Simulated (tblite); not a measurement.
# C₃H₉As: saddle-point search

- system: C₃H₉As, SMILES CC[AsH]C
- method: GFN2-xTB saddle search (eigenvector following) and harmonic vibrations, gas phase (tblite 0.8.0)

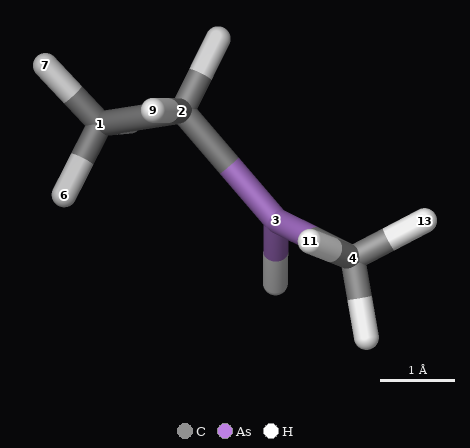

Fig. 1: The structure as given in the input (stick view, seen at a tilt; atoms are numbered from 1 in the order of the input). Bond lengths as drawn: As–C 1.94 to 1.96 Å, As–H 1.41 Å, C–C 1.52 Å and C–H 1.09 to 1.10 Å.

Input
```
{"job": {"xc": "GFN2-xTB", "basis": "xTB", "kind": "saddle"}, "charge": 0, "multiplicity": 1}
C     -2.128023     0.001417     0.311261
C     -0.838365     0.670201    -0.135777
As     0.606165    -0.638337    -0.320322
C      2.459405    -0.112462    -0.113046
H     -2.478947    -0.696384    -0.449580
H     -1.963682    -0.556484     1.233586
H     -2.909567     0.742236     0.480507
H     -1.025108     1.223648    -1.073420
H     -0.496973     1.404953     0.601673
H      0.288720    -2.013336    -0.370269
H      2.509326     0.725391     0.586415
H      3.021336    -0.953706     0.297062
H      2.955713     0.202864    -1.048090
```

The first line tells a small driver script what to run in tblite; the rest is the geometry in Å.

Run on 1 CPU thread, shared host.

Launch command:
```bash
OMP_NUM_THREADS=1 python <driver script> task.json out
```

What the program printed
```
step      E/eV     max force
  0    -360.75320   2.8375
  1    -360.95551   4.1107
  2    -361.26876   4.7424
  3    -361.56521   4.5648
  4    -361.94152   3.7780
  5    -362.28813   2.6881
  6    -362.61361   1.8806
  7    -362.88275   1.1128
  8    -363.08364   0.5990
  9    -363.19613   0.3672
 10    -363.24922   0.5217
 11    -363.31921   0.3159
 12    -363.36375   0.2615
 13    -363.39731   0.2116
 14    -363.42161   0.1897
 15    -363.43706   0.2920
 16    -363.45274   0.1631
 17    -363.46022   0.3040
 18    -363.45713   0.0742
 19    -363.46220   0.0893
 20    -363.46571   0.1251
 21    -363.47009   0.0686
 22    -363.47426   0.1632
 23    -363.47247   0.0315
 24    -363.47513   0.0548
 25    -363.47681   0.0681
 26    -363.47821   0.0362
 27    -363.47874   0.0505
 28    -363.47888   0.0066
 29    -363.47892   0.0122
 30    -363.47889   0.0028
lowest wavenumbers (cm-1): -67.4 170.4 207.0 255.5 271.7 536.6
```

Trajectory as extended XYZ (Å, eV, eV/Å), 12 frames, from step=0 to step=30
```
13
Properties=species:S:1:pos:R:3:forces:R:3 step=0 energy=-360.75320
C    -2.1280    0.0014    0.3113   -0.0310   0.0430   0.0740
C    -0.8384    0.6702   -0.1358   -0.2200   0.2100   0.6150
As    0.6062   -0.6383   -0.3203    0.1190   0.6350  -2.7630
C     2.4594   -0.1125   -0.1130    0.4340   0.0750   0.6180
H    -2.4789   -0.6964   -0.4496    0.0450  -0.0120  -0.0040
H    -1.9637   -0.5565    1.2336   -0.0670   0.0160   0.0130
H    -2.9096    0.7422    0.4805   -0.0010  -0.0120  -0.0030
H    -1.0251    1.2236   -1.0734    0.2570  -0.2480   0.1400
H    -0.4970    1.4050    0.6017   -0.1240   0.0900   0.0790
H     0.2887   -2.0133   -0.3703   -0.1870  -0.7470   0.9540
H     2.5093    0.7254    0.5864    0.1150  -0.0270   0.0700
H     3.0213   -0.9537    0.2971    0.0520   0.0940   0.0270
H     2.9557    0.2029   -1.0481   -0.3940  -0.1150   0.1800
13
Properties=species:S:1:pos:R:3:forces:R:3 step=2 energy=-361.26876
C    -2.1496    0.0142    0.3071   -0.2080  -0.0270   0.1810
C    -0.8371    0.6682   -0.0697   -0.0940   0.0900   0.6200
As    0.6104   -0.6441   -0.3940    0.0760   0.5650  -4.7080
C     2.4759   -0.1096   -0.1040    0.2640  -0.0280   0.6270
H    -2.4011   -0.7775   -0.4102    0.0530   0.1660   0.1430
H    -2.0709   -0.4314    1.3057   -0.1350   0.0470  -0.1930
H    -2.9628    0.7532    0.3079    0.1690  -0.2240   0.0430
H    -0.9584    1.2081   -1.0301    0.1590  -0.2090   0.3420
H    -0.5191    1.4003    0.6689   -0.0610   0.1530   0.2560
H     0.2992   -2.0644   -0.3352   -0.0890  -0.4750   1.9270
H     2.5678    0.6734    0.6418    0.1150   0.0410   0.2080
H     3.0794   -0.9703    0.1781    0.0430   0.0540   0.0870
H     2.8662    0.2798   -1.0663   -0.2900  -0.1510   0.4670
13
Properties=species:S:1:pos:R:3:forces:R:3 step=5 energy=-362.28813
C    -2.1651    0.0284    0.3688   -0.0910  -0.1260   0.1590
C    -0.8467    0.6247   -0.0792    0.2280  -0.0970  -0.2330
As    0.6477   -0.6116   -0.6872    0.1520   0.3640  -2.6590
C     2.4968   -0.1214   -0.0424   -0.2590  -0.0420  -0.2070
H    -2.4357   -0.8050   -0.2879   -0.0070   0.1120   0.1420
H    -2.1182   -0.3350    1.4004   -0.0130   0.0210  -0.1930
H    -2.9548    0.7884    0.3010    0.1470  -0.2060   0.0900
H    -1.0229    1.1125   -1.0598    0.0060   0.0380   0.3900
H    -0.4866    1.4020    0.5900    0.0700  -0.0400   0.2470
H     0.3142   -2.0785   -0.4621    0.0410   0.1440   1.4060
H     2.5403    0.6436    0.7221   -0.1210  -0.0120   0.2170
H     3.1360   -0.9599    0.2173   -0.1640  -0.0800   0.1280
H     2.8950    0.3118   -0.9811    0.0120  -0.0750   0.5110
13
Properties=species:S:1:pos:R:3:forces:R:3 step=8 energy=-363.08364
C    -2.0647   -0.0121    0.3981    0.0910  -0.0070   0.0050
C    -0.8192    0.6410   -0.2090   -0.0500   0.0070  -0.1450
As    0.6574   -0.5326   -0.9599    0.0040  -0.0910  -0.5920
C     2.4068   -0.1471   -0.0407   -0.0340   0.1270  -0.2120
H    -2.3964   -0.8419   -0.2283    0.0370   0.0090   0.0570
H    -1.9039   -0.3855    1.4136    0.1300   0.0350  -0.2050
H    -2.8823    0.7185    0.4380    0.1910  -0.1180   0.0300
H    -1.1504    1.1473   -1.1318    0.0480   0.0590   0.2070
H    -0.4355    1.4261    0.4469    0.1220  -0.1350   0.0630
H     0.2731   -1.8628   -0.3538    0.0660   0.1920   0.4970
H     2.3517    0.5614    0.7841   -0.1640  -0.0440  -0.0140
H     2.9619   -1.0285    0.2914   -0.3310   0.0280  -0.0790
H     3.0016    0.3162   -0.8486   -0.1110  -0.0610   0.3890
13
Properties=species:S:1:pos:R:3:forces:R:3 step=10 energy=-363.24922
C    -1.9987   -0.0366    0.4030    0.0690   0.0410   0.0350
C    -0.8143    0.6642   -0.2683   -0.0450   0.0000  -0.0840
As    0.6478   -0.4924   -1.0545    0.0000  -0.1190  -0.2160
C     2.3435   -0.1477   -0.0414    0.2390  -0.1250  -0.1980
H    -2.3515   -0.8698   -0.2047    0.0490  -0.0020  -0.0130
H    -1.7526   -0.4189    1.3974    0.0990   0.0420  -0.1820
H    -2.8310    0.6681    0.5122    0.1600  -0.0970   0.0260
H    -1.2073    1.1896   -1.1524    0.0700   0.0260   0.1430
H    -0.4088    1.4332    0.3926    0.1110  -0.0660   0.0350
H     0.2804   -1.7539   -0.3312   -0.0450   0.0110   0.2490
H     2.2396    0.5716    0.7653   -0.1030   0.0420   0.0190
H     2.7971   -1.0673    0.3661   -0.3460   0.3260  -0.2150
H     3.0559    0.2598   -0.7841   -0.2580  -0.0780   0.4000
13
Properties=species:S:1:pos:R:3:forces:R:3 step=13 energy=-363.39731
C    -1.8741   -0.0342    0.4229    0.0150   0.0260   0.0460
C    -0.7683    0.6554   -0.3740   -0.0560   0.0210   0.0110
As    0.6342   -0.5465   -1.1597    0.0070  -0.0410   0.0070
C     2.2063   -0.1319   -0.0084    0.0440   0.0830  -0.0100
H    -2.3223   -0.8431   -0.1571    0.0540   0.0400   0.0280
H    -1.4922   -0.4513    1.3592    0.0040   0.0310  -0.1730
H    -2.6672    0.6803    0.6696    0.1420  -0.0960  -0.0100
H    -1.2282    1.1784   -1.2209    0.0300   0.0160   0.0470
H    -0.2859    1.4184    0.2436    0.0200  -0.0320  -0.0220
H     0.2272   -1.7604   -0.3682   -0.0300   0.0190   0.0950
H     1.9542    0.5155    0.8348   -0.0280  -0.1030  -0.1180
H     2.6488   -1.0521    0.3746   -0.0450   0.0650  -0.0420
H     2.9677    0.3716   -0.6164   -0.1570  -0.0280   0.1390
13
Properties=species:S:1:pos:R:3:forces:R:3 step=16 energy=-363.45274
C    -1.7940   -0.0153    0.4211   -0.0190   0.0040   0.0100
C    -0.7423    0.6564   -0.4509   -0.0030  -0.0060  -0.0030
As    0.6185   -0.6219   -1.1709   -0.0010  -0.0080   0.0130
C     2.1231   -0.1376    0.0223    0.0970   0.0240   0.0350
H    -2.3245   -0.7823   -0.1454    0.0130   0.0280   0.0250
H    -1.3285   -0.4925    1.2846   -0.0150   0.0180  -0.0240
H    -2.5252    0.7097    0.7829    0.0300  -0.0190  -0.0100
H    -1.2330    1.1518   -1.2938    0.0040  -0.0080  -0.0040
H    -0.2249    1.4344    0.1166    0.0020  -0.0050  -0.0120
H     0.1698   -1.7645   -0.2943    0.0040   0.0070   0.0030
H     1.7692    0.3421    0.9375    0.0450  -0.0940  -0.0850
H     2.6932   -1.0321    0.2851   -0.0410   0.1250  -0.0390
H     2.7987    0.5519   -0.4949   -0.1160  -0.0670   0.0930
13
Properties=species:S:1:pos:R:3:forces:R:3 step=19 energy=-363.46220
C    -1.7912   -0.0056    0.4209   -0.0030   0.0050  -0.0010
C    -0.7379    0.6505   -0.4606    0.0020  -0.0030  -0.0020
As    0.6187   -0.6398   -1.1657   -0.0010  -0.0050   0.0010
C     2.1174   -0.1413    0.0261    0.0450   0.0140   0.0280
H    -2.3331   -0.7688   -0.1380    0.0000   0.0060   0.0070
H    -1.3261   -0.4839    1.2828    0.0010   0.0070   0.0010
H    -2.5113    0.7280    0.7843    0.0060   0.0040  -0.0040
H    -1.2273    1.1381   -1.3087    0.0010  -0.0050  -0.0070
H    -0.2159    1.4326    0.0968    0.0030  -0.0010  -0.0090
H     0.1698   -1.7721   -0.2772   -0.0010  -0.0030   0.0060
H     1.7556    0.2744    0.9674    0.0270  -0.0570  -0.0450
H     2.7341   -1.0158    0.2381   -0.0170   0.0680  -0.0280
H     2.7472    0.6038   -0.4661   -0.0640  -0.0310   0.0540
13
Properties=species:S:1:pos:R:3:forces:R:3 step=21 energy=-363.47009
C    -1.8146    0.0038    0.4075    0.0020   0.0050   0.0000
C    -0.7277    0.6396   -0.4480   -0.0020  -0.0040  -0.0020
As    0.6098   -0.6792   -1.1352    0.0000  -0.0070   0.0070
C     2.1280   -0.1406    0.0117    0.0400   0.0000   0.0160
H    -2.3583   -0.7485   -0.1641   -0.0010   0.0030   0.0020
H    -1.3787   -0.4838    1.2796   -0.0020   0.0070  -0.0020
H    -2.5280    0.7515    0.7546    0.0050   0.0040  -0.0030
H    -1.1878    1.1435   -1.3034    0.0040  -0.0060  -0.0020
H    -0.1994    1.4058    0.1252    0.0020  -0.0020  -0.0050
H     0.1797   -1.7805   -0.1986    0.0010   0.0010   0.0020
H     1.7835    0.2096    0.9848    0.0220  -0.0340  -0.0310
H     2.8051   -0.9835    0.1580   -0.0240   0.0600  -0.0230
H     2.6884    0.6622   -0.4722   -0.0470  -0.0280   0.0400
13
Properties=species:S:1:pos:R:3:forces:R:3 step=24 energy=-363.47513
C    -1.8200    0.0128    0.4034    0.0000   0.0030   0.0000
C    -0.7218    0.6321   -0.4494    0.0000  -0.0030  -0.0010
As    0.6075   -0.7015   -1.1224    0.0000  -0.0040   0.0030
C     2.1277   -0.1429    0.0106    0.0330   0.0050   0.0130
H    -2.3691   -0.7366   -0.1667   -0.0010   0.0020   0.0010
H    -1.3941   -0.4745    1.2805   -0.0010   0.0040   0.0000
H    -2.5266    0.7705    0.7427    0.0020   0.0030  -0.0030
H    -1.1716    1.1353   -1.3105    0.0020  -0.0030  -0.0020
H    -0.1892    1.3962    0.1225    0.0020  -0.0010  -0.0030
H     0.1816   -1.7890   -0.1681    0.0000  -0.0010   0.0030
H     1.7926    0.1476    1.0062    0.0190  -0.0240  -0.0300
H     2.8482   -0.9566    0.1024   -0.0230   0.0480  -0.0130
H     2.6347    0.7066   -0.4513   -0.0330  -0.0290   0.0320
13
Properties=species:S:1:pos:R:3:forces:R:3 step=27 energy=-363.47874
C    -1.8192    0.0281    0.4028    0.0000   0.0010   0.0000
C    -0.7147    0.6220   -0.4597   -0.0010  -0.0010   0.0010
As    0.6075   -0.7274   -1.1135    0.0000   0.0000   0.0000
C     2.1222   -0.1492    0.0160    0.0320   0.0080   0.0130
H    -2.3754   -0.7261   -0.1538    0.0000   0.0010   0.0000
H    -1.3989   -0.4466    1.2893    0.0000   0.0010  -0.0010
H    -2.5184    0.7992    0.7272    0.0010  -0.0010  -0.0010
H    -1.1595    1.1148   -1.3295    0.0000  -0.0010   0.0000
H    -0.1757    1.3908    0.0998    0.0000   0.0000   0.0000
H     0.1791   -1.8041   -0.1479    0.0000   0.0000   0.0000
H     1.8015    0.0396    1.0404    0.0190  -0.0070  -0.0360
H     2.9038   -0.9098    0.0232   -0.0320   0.0390   0.0010
H     2.5475    0.7688   -0.3944   -0.0180  -0.0400   0.0230
13
Properties=species:S:1:pos:R:3:forces:R:3 step=30 energy=-363.47889
C    -1.8201    0.0300    0.4022    0.0000   0.0000   0.0000
C    -0.7139    0.6207   -0.4601    0.0000   0.0000   0.0000
As    0.6072   -0.7311   -1.1112    0.0000   0.0000   0.0000
C     2.1225   -0.1500    0.0161    0.0020   0.0000   0.0000
H    -2.3765   -0.7248   -0.1534    0.0000   0.0000   0.0000
H    -1.4015   -0.4431    1.2903    0.0000   0.0000   0.0000
H    -2.5188    0.8027    0.7238    0.0000   0.0000   0.0000
H    -1.1570    1.1127   -1.3312    0.0000   0.0000   0.0000
H    -0.1744    1.3895    0.0988    0.0000   0.0000   0.0000
H     0.1787   -1.8055   -0.1432    0.0000   0.0000   0.0000
H     1.8069    0.0259    1.0431    0.0010   0.0000  -0.0010
H     2.9108   -0.9017    0.0119   -0.0020   0.0020   0.0000
H     2.5361    0.7747   -0.3871    0.0000  -0.0020   0.0010
```

Results in brief

- outcome: converged
- total energy: −363.4789 eV
- point group: C1
- wall time: 5.8 s
- peak memory: 0.19 GiB

Hardware: one thread of Arm Neoverse N1. The machine was shared with other jobs.
